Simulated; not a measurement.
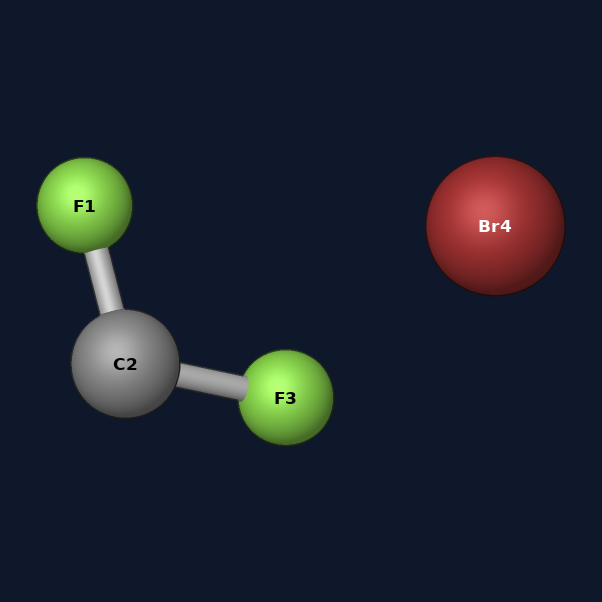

The questions are on Mulliken charges. State: charge +1, singlet. The computed structure is the end point of a PBE-D4/def2-SVP optimisation. No frequency run is at hand to confirm it as a minimum. Properties computed with RKS PBE-D4/def2-SVP.

**Which atom carries the highest charge (most positive or least negative)?**

C2 (0.47 e).

**And the lowest?**

F3 (0.03 e).

Give the Mulliken charges atom by atom.

| atom | value (e) |
| --- | --- |
| F1 | 0.14 |
| C2 | 0.47 |
| F3 | 0.03 |
| Br4 | 0.36 |

Mulliken values depend strongly on the basis set and can even reverse the polarity of a bond.

Time and hardware: a run of the calculation behind this (4 atoms in its input) took 77 s of wall time on 2 threads of Arm Neoverse V2. The host was shared with other jobs. The program was a development build.
